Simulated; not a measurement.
# What Se does to the states of an Al surface

Se on a (110) slab of Al, 5 metal layers, one Se atom per 2 × 2 cell, on a bridge between two metal atoms. A PBE calculation by the program (a plane-wave cutoff of 420 eV and 6 × 8 × 1 k-points). Curves are smoothed (Gaussian, σ = 0.15 eV).

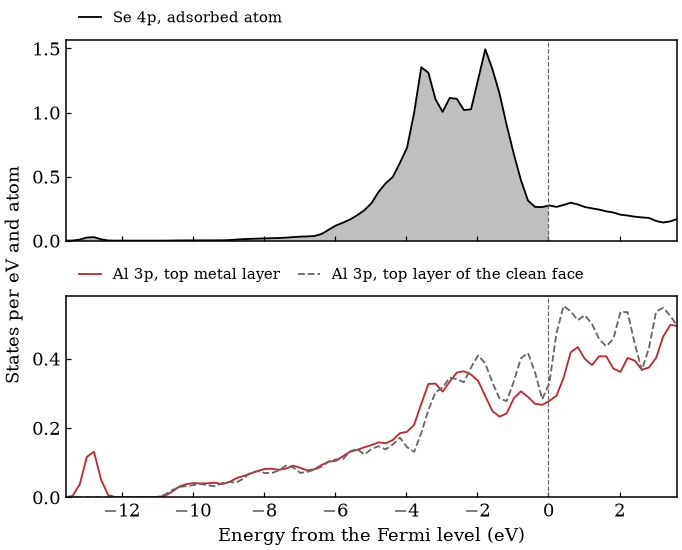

The filled Se 4p states hold 4.5 electrons and peak at −3.6 eV and −1.8 eV. The work function is 4.63 eV, against 3.95 eV for the clean face.

What the underlying runs cost (PBE, cutoff 420 eV), all on 4 threads of Intel Xeon Platinum 8488C (Sapphire Rapids), shared host:

| run | formula | atoms | k-mesh | wall time |
| --- | --- | --- | --- | --- |
| relaxation of atoms and DOS | Al | 5 | 10×14×1 | 8.2 s |
| SCF, states at listed k-points, fields at the nuclei and DOS | Al20Se | 21 | 6×8×1 | 55 s |
